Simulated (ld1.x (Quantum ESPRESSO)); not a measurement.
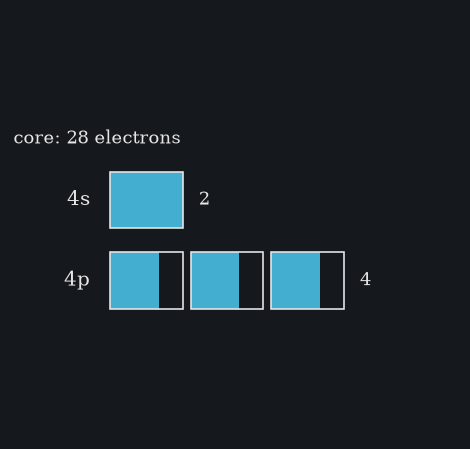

The valence shells of the reference configuration: a box for each of the 2l + 1 orbitals, shaded by the share of the shell that is filled, with the electron count at the right.

## Run report: Br, pseudopotential generation (part 1 of 2)

System: bromine (Br, Z = 35), core [Ar] 3d10, reference valence 4s2 4p4 (an ion of charge +1), valence charge 7.
Method: TM potential, revPBE, scalar-relativistic, made with ld1.x (Quantum ESPRESSO) 7.5.

## The input
```
 &input
   title='Br', zed=35., rel=1, dft='REVPBE', iswitch=3,
   config='[Ar] 3d10 4s2 4p4 4d-2',
   nld=3, rlderiv=1.50, eminld=-4.0, emaxld=5.0, deld=0.02
 /
 &inputp
   pseudotype=2, tm=.true., lloc=-1, rcloc=1.00,
   nlcc=.true., new_core_ps=.true., rcore=0.80,
   file_pseudopw='Br.UPF', file_wfcaegen='ae.wfc', file_wfcncgen='nc.wfc', file_beta='beta', file_chi='chi'
 /
3
4S  1  0   2.00   0.00  1.05  1.05  0.0
4P  2  1   4.00   0.00  1.35  1.35  0.0
4D  3  2  -2.00  -0.15  1.20  1.20  0.0
 &test
   configts(1)='4s2 4p4'
 /
```

## Input of the test run
```
 &input
   title='Br', zed=35., rel=1, dft='REVPBE', iswitch=2,
   config='[Ar] 3d10 4s2 4p4 4d-2'
 /
 &test
   file_pseudo='Br.UPF', nconf=8,
   configts(1)='4s2 4p4',
   configts(2)='4s2 4p5',
   configts(3)='4s2 4p3',
   configts(4)='4s2 4p2',
   configts(5)='4s2 4p4.5',
   configts(6)='4s2 4p5.3',
   configts(7)='4s1 4p6',
   configts(8)='4s1 4p5'
 /
```

Launched with:
```bash
ld1.x < Br.in > Br.out
```

## Output
```
     Program LD1 v.7.5
     --------------------------- All-electron run ----------------------------

     Br
     scalar relativistic calculation

     atomic number is 35.00
     dft =REVPBE   lsd =0 sic =0 latt =0  beta=0.20 tr2=1.0E-14
     Exchange-correlation= REVPBE
                           (   1   4   4   4   0   0   0)
     mesh =1213 r(mesh) =  98.95369 a.u. xmin = -7.00 dx = 0.01250
     1 Ry =  13.60569312 eV, c = 137.03599908

     n l     nl                  e(Ry)          e(Ha)          e(eV)
     1 0     1S 1( 2.00)      -979.7586      -489.8793    -13330.2947
     2 0     2S 1( 2.00)      -128.2177       -64.1088     -1744.4905
     2 1     2P 1( 6.00)      -113.1668       -56.5834     -1539.7128
     3 0     3S 1( 2.00)       -18.3272        -9.1636      -249.3549
     3 1     3P 1( 6.00)       -13.5750        -6.7875      -184.6969
     3 2     3D 1(10.00)        -5.7223        -2.8612       -77.8564
     4 0     4S 1( 2.00)        -2.2301        -1.1151       -30.3426
     4 1     4P 1( 4.00)        -1.2813        -0.6407       -17.4334

     final scf error:  3.1E-15 reached in  37 iterations

     Etot =   -5212.256641 Ry,   -2606.128321 Ha,  -70916.364338 eV

     Ekin =    5325.124265 Ry,    2662.562132 Ha,   72452.006589 eV
     Encl =  -12540.932409 Ry,   -6270.466205 Ha, -170628.077836 eV
     Eh   =    2187.434797 Ry,    1093.717399 Ha,   29761.566576 eV
     Exc  =    -183.883294 Ry,     -91.941647 Ha,   -2501.859666 eV

     normalization and overlap integrals

     s(1S/1S) =  1.000000  <r> =   0.0427  <r2> =    0.0025  r(max) =   0.0279
     s(2S/2S) =  1.000000  <r> =   0.1895  <r2> =    0.0423  r(max) =   0.1584
     s(2P/2P) =  1.000000  <r> =   0.1654  <r2> =    0.0335  r(max) =   0.1280
     s(3S/3S) =  1.000000  <r> =   0.5512  <r2> =    0.3495  r(max) =   0.4817
     s(3P/3P) =  1.000000  <r> =   0.5639  <r2> =    0.3725  r(max) =   0.4817
     s(3D/3D) =  1.000000  <r> =   0.5897  <r2> =    0.4313  r(max) =   0.4305
     s(4S/4S) =  1.000000  <r> =   1.6351  <r2> =    3.0495  r(max) =   1.4115
     s(4P/4P) =  1.000000  <r> =   1.9612  <r2> =    4.4546  r(max) =   1.6196

     ------------------------ End of All-electron run ------------------------

     --------------------- Generating NC pseudopotential ---------------------

      Generating local potential from pseudized AE potential:
      Matching radius rcloc =   1.0000

      Local pseudo, rcloc= 0.995 Estimated cut-off energy=    24.55 Ry

      Computing core charge for nlcc:

       r > 0.80 : true rho core
      Core charge pseudized with two Bessel functions
      Integrated core pseudo-charge :  19.37

      Wfc   4S  rcut= 1.046  Using Troullier-Martins method

      Wfc   4P  rcut= 1.343  Using Troullier-Martins method

      Wfc   4D  rcut= 1.215  Using Troullier-Martins method

     ------------------- End of pseudopotential generation -------------------

     --------------------------- All-electron run ----------------------------

     Br
     scalar relativistic calculation

     atomic number is 35.00
     dft =REVPBE   lsd =0 sic =0 latt =0  beta=0.20 tr2=1.0E-14
     Exchange-correlation= REVPBE
                           (   1   4   4   4   0   0   0)
     mesh =1213 r(mesh) =  98.95369 a.u. xmin = -7.00 dx = 0.01250
     1 Ry =  13.60569312 eV, c = 137.03599908

     n l     nl                  e(Ry)          e(Ha)          e(eV)
     1 0     1S 1( 2.00)      -979.7586      -489.8793    -13330.2947
     2 0     2S 1( 2.00)      -128.2177       -64.1088     -1744.4905
     2 1     2P 1( 6.00)      -113.1668       -56.5834     -1539.7128
     3 0     3S 1( 2.00)       -18.3272        -9.1636      -249.3549
     3 1     3P 1( 6.00)       -13.5750        -6.7875      -184.6969
     3 2     3D 1(10.00)        -5.7223        -2.8612       -77.8564
     4 0     4S 1( 2.00)        -2.2301        -1.1151       -30.3426
     4 1     4P 1( 4.00)        -1.2813        -0.6407       -17.4334

     final scf error:  3.1E-15 reached in  37 iterations

     Etot =   -5212.256641 Ry,   -2606.128321 Ha,  -70916.364338 eV

     Ekin =    5325.124265 Ry,    2662.562132 Ha,   72452.006589 eV
     Encl =  -12540.932409 Ry,   -6270.466205 Ha, -170628.077836 eV
     Eh   =    2187.434797 Ry,    1093.717399 Ha,   29761.566576 eV
     Exc  =    -183.883294 Ry,     -91.941647 Ha,   -2501.859666 eV

     normalization and overlap integrals

     s(1S/1S) =  1.000000  <r> =   0.0427  <r2> =    0.0025  r(max) =   0.0279
     s(2S/2S) =  1.000000  <r> =   0.1895  <r2> =    0.0423  r(max) =   0.1584
     s(2P/2P) =  1.000000  <r> =   0.1654  <r2> =    0.0335  r(max) =   0.1280
     s(3S/3S) =  1.000000  <r> =   0.5512  <r2> =    0.3495  r(max) =   0.4817
     s(3P/3P) =  1.000000  <r> =   0.5639  <r2> =    0.3725  r(max) =   0.4817
     s(3D/3D) =  1.000000  <r> =   0.5897  <r2> =    0.4313  r(max) =   0.4305
     s(4S/4S) =  1.000000  <r> =   1.6351  <r2> =    3.0495  r(max) =   1.4115
     s(4P/4P) =  1.000000  <r> =   1.9612  <r2> =    4.4546  r(max) =   1.6196

     ------------------------ End of All-electron run ------------------------

     Computing logarithmic derivative in   1.49320
     Computing logarithmic derivative in   1.49320
     Computing the partial wave expansion
     R is outside the sphere for l=    0 j= 0.00
     R is outside the sphere for l=    1 j= 0.00
     R is outside the sphere for l=    2 j= 0.00

     ---------------------- Testing the pseudopotential ----------------------

     Br
     scalar relativistic calculation

     atomic number is 35.00   valence charge is  7.00
     dft =REVPBE   lsd =0 sic =0 latt =0  beta=0.20 tr2=1.0E-14
     mesh =1213 r(mesh) =  98.95369 xmin = -7.00 dx = 0.01250

     n l     nl             e AE (Ry)        e PS (Ry)    De AE-PS (Ry)
     1 0     4S   1( 2.00)       -2.23014       -2.23011       -0.00003
     2 1     4P   1( 4.00)       -1.28133       -1.28132       -0.00001

     eps = 2.6E-15  iter =  4

     Etot =   -5212.256641 Ry,   -2606.128321 Ha,  -70916.364338 eV
     Etotps =   -88.862795 Ry,     -44.431397 Ha,   -1209.039912 eV

     Ekin =       8.463061 Ry,       4.231530 Ha,     115.145807 eV
     Encl =     -53.567351 Ry,     -26.783675 Ha,    -728.820935 eV
     Ehrt =      17.511209 Ry,       8.755605 Ha,     238.252140 eV
     Ecxc =     -68.374724 Ry,     -34.187362 Ha,    -930.285508 eV
     (Ecc =     -62.835084 Ry,     -31.417542 Ha,    -854.914868 eV)
     Epseu=       7.105010 Ry,       3.552505 Ha,      96.668583 eV

     ---------------------- End of pseudopotential test ----------------------
```

## Output of the test run (extracts)
```
     ---------------------- Testing the pseudopotential ----------------------

     Br
     scalar relativistic calculation

     atomic number is 35.00   valence charge is  7.00
     dft =REVPBE   lsd =0 sic =0 latt =0  beta=0.20 tr2=1.0E-14
     mesh =1213 r(mesh) =  98.95369 xmin = -7.00 dx = 0.01250

     n l     nl             e AE (Ry)        e PS (Ry)    De AE-PS (Ry)
     1 0     4S   1( 2.00)       -2.23014       -2.23011       -0.00003
     2 1     4P   1( 4.00)       -1.28133       -1.28132       -0.00001

     eps = 1.5E-15  iter =  4

     Etot =   -5212.256641 Ry,   -2606.128321 Ha,  -70916.364338 eV
     Etotps =   -88.862795 Ry,     -44.431397 Ha,   -1209.039913 eV

     Ekin =       8.463061 Ry,       4.231530 Ha,     115.145810 eV
     Encl =     -53.567351 Ry,     -26.783676 Ha,    -728.820943 eV
     Ehrt =      17.511209 Ry,       8.755605 Ha,     238.252143 eV
     Ecxc =     -68.374724 Ry,     -34.187362 Ha,    -930.285509 eV
     (Ecc =     -62.835084 Ry,     -31.417542 Ha,    -854.914868 eV)
     Epseu=       7.105010 Ry,       3.552505 Ha,      96.668586 eV

     ---------------------- End of pseudopotential test ----------------------

     ---------------------- Testing the pseudopotential ----------------------

     Br
     scalar relativistic calculation

     atomic number is 35.00   valence charge is  7.00
     dft =REVPBE   lsd =0 sic =0 latt =0  beta=0.20 tr2=1.0E-14
     mesh =1213 r(mesh) =  98.95369 xmin = -7.00 dx = 0.01250

     n l     nl             e AE (Ry)        e PS (Ry)    De AE-PS (Ry)
     1 0     4S   1( 2.00)       -1.47559       -1.47626        0.00067
     2 1     4P   1( 5.00)       -0.57474       -0.57525        0.00051

     eps = 5.1E-15  iter =  9

     Etot =   -5213.176564 Ry,   -2606.588282 Ha,  -70928.880530 eV
     Etotps =   -89.783151 Ry,     -44.891576 Ha,   -1221.562004 eV
     dEtot_ae =      -0.919923 Ry
     dEtot_ps =      -0.920357 Ry,   Delta E=       0.000434 Ry

     Ekin =       8.999197 Ry,       4.499599 Ha,     122.440315 eV
     Encl =     -59.292822 Ry,     -29.646411 Ha,    -806.719937 eV
     Ehrt =      22.385438 Ry,      11.192719 Ha,     304.569397 eV
     Ecxc =     -69.014415 Ry,     -34.507207 Ha,    -938.988951 eV
     (Ecc =     -62.835084 Ry,     -31.417542 Ha,    -854.914868 eV)
     Epseu=       7.139451 Ry,       3.569725 Ha,      97.137173 eV

     ---------------------- End of pseudopotential test ----------------------

     ---------------------- Testing the pseudopotential ----------------------

     Br
     scalar relativistic calculation

     atomic number is 35.00   valence charge is  7.00
     dft =REVPBE   lsd =0 sic =0 latt =0  beta=0.20 tr2=1.0E-14
     mesh =1213 r(mesh) =  98.95369 xmin = -7.00 dx = 0.01250

     n l     nl             e AE (Ry)        e PS (Ry)    De AE-PS (Ry)
     1 0     4S   1( 2.00)       -3.07097       -3.07043       -0.00054
     2 1     4P   1( 3.00)       -2.07140       -2.07106       -0.00034

     eps = 6.7E-15  iter =  9

     Etot =   -5210.586638 Ry,   -2605.293319 Ha,  -70893.642782 eV
     Etotps =   -87.192752 Ry,     -43.596376 Ha,   -1186.317826 eV
     dEtot_ae =       1.670004 Ry
     dEtot_ps =       1.670043 Ry,   Delta E=      -0.000039 Ry

     Ekin =       7.605118 Ry,       3.802559 Ha,     103.472902 eV
     Encl =     -46.928731 Ry,     -23.464365 Ha,    -638.497907 eV
     Ehrt =      12.854214 Ry,       6.427107 Ha,     174.890485 eV
     Ecxc =     -67.633977 Ry,     -33.816988 Ha,    -920.207133 eV
     (Ecc =     -62.835084 Ry,     -31.417542 Ha,    -854.914868 eV)
     Epseu=       6.910624 Ry,       3.455312 Ha,      94.023828 eV

     ---------------------- End of pseudopotential test ----------------------

     ---------------------- Testing the pseudopotential ----------------------

     Br
     scalar relativistic calculation

     atomic number is 35.00   valence charge is  7.00
     dft =REVPBE   lsd =0 sic =0 latt =0  beta=0.20 tr2=1.0E-14
     mesh =1213 r(mesh) =  98.95369 xmin = -7.00 dx = 0.01250

     n l     nl             e AE (Ry)        e PS (Ry)    De AE-PS (Ry)
     1 0     4S   1( 2.00)       -3.97869       -3.97914        0.00045
     2 1     4P   1( 2.00)       -2.92719       -2.92841        0.00123

     eps = 4.9E-15  iter = 16

     Etot =   -5208.092643 Ry,   -2604.046321 Ha,  -70859.710253 eV
     Etotps =   -84.698170 Ry,     -42.349085 Ha,   -1152.377304 eV
     dEtot_ae =       4.163998 Ry
     dEtot_ps =       4.164625 Ry,   Delta E=      -0.000627 Ry

     Ekin =       6.427571 Ry,       3.213786 Ha,      87.451560 eV
     Encl =     -39.463396 Ry,     -19.731698 Ha,    -536.926859 eV
     Ehrt =       8.671726 Ry,       4.335863 Ha,     117.984841 eV
     Ecxc =     -66.816870 Ry,     -33.408435 Ha,    -909.089824 eV
     (Ecc =     -62.835084 Ry,     -31.417542 Ha,    -854.914868 eV)
     Epseu=       6.482799 Ry,       3.241400 Ha,      88.202978 eV

     ---------------------- End of pseudopotential test ----------------------

     ---------------------- Testing the pseudopotential ----------------------

     Br
     scalar relativistic calculation

     atomic number is 35.00   valence charge is  7.00
     dft =REVPBE   lsd =0 sic =0 latt =0  beta=0.20 tr2=1.0E-14
     mesh =1213 r(mesh) =  98.95369 xmin = -7.00 dx = 0.01250

     n l     nl             e AE (Ry)        e PS (Ry)    De AE-PS (Ry)
     1 0     4S   1( 2.00)       -1.84041       -1.84075        0.00035
     2 1     4P   1( 4.50)       -0.91610       -0.91639        0.00029

     eps = 6.3E-15  iter =  9

     Etot =   -5212.804992 Ry,   -2606.402496 Ha,  -70923.825025 eV
     Etotps =   -89.411310 Ry,     -44.705655 Ha,   -1216.502852 eV
     dEtot_ae =      -0.548350 Ry
     dEtot_ps =      -0.548516 Ry,   Delta E=       0.000166 Ry

     Ekin =       8.771656 Ry,       4.385828 Ha,     119.344455 eV
     Encl =     -56.553846 Ry,     -28.276923 Ha,    -769.454275 eV
     Ehrt =      19.942157 Ry,       9.971078 Ha,     271.326863 eV
     Ecxc =     -68.709374 Ry,     -34.354687 Ha,    -934.838657 eV
     (Ecc =     -62.835084 Ry,     -31.417542 Ha,    -854.914868 eV)
     Epseu=       7.138097 Ry,       3.569049 Ha,      97.118762 eV

     ---------------------- End of pseudopotential test ----------------------

     ---------------------- Testing the pseudopotential ----------------------

     Br
     scalar relativistic calculation

     atomic number is 35.00   valence charge is  7.00
     dft =REVPBE   lsd =0 sic =0 latt =0  beta=0.20 tr2=1.0E-14
     mesh =1213 r(mesh) =  98.95369 xmin = -7.00 dx = 0.01250

     n l     nl             e AE (Ry)        e PS (Ry)    De AE-PS (Ry)
     1 0     4S   1( 2.00)       -1.27085       -1.27166        0.00081
     2 1     4P   1( 5.30)       -0.38332       -0.38390        0.00057

     eps = 8.0E-15  iter = 14

     Etot =   -5213.319977 Ry,   -2606.659988 Ha,  -70930.831759 eV
     Etotps =   -89.926751 Ry,     -44.963375 Ha,   -1223.515774 eV
     dEtot_ae =      -1.063336 Ry
     dEtot_ps =      -1.063956 Ry,   Delta E=       0.000620 Ry

     Ekin =       9.096504 Ry,       4.548252 Ha,     123.764247 eV
     Encl =     -60.803512 Ry,     -30.401756 Ha,    -827.273926 eV
     Ehrt =      23.832278 Ry,      11.916139 Ha,     324.254662 eV
     Ecxc =     -69.180525 Ry,     -34.590262 Ha,    -941.248988 eV
     (Ecc =     -62.835084 Ry,     -31.417542 Ha,    -854.914868 eV)
     Epseu=       7.128504 Ry,       3.564252 Ha,      96.988231 eV

     ---------------------- End of pseudopotential test ----------------------
```

(Continued in part 2.) Outcome of the run: generated, with a ghost state.

The calculation behind this took 1.5 s on one thread (processor not recorded).
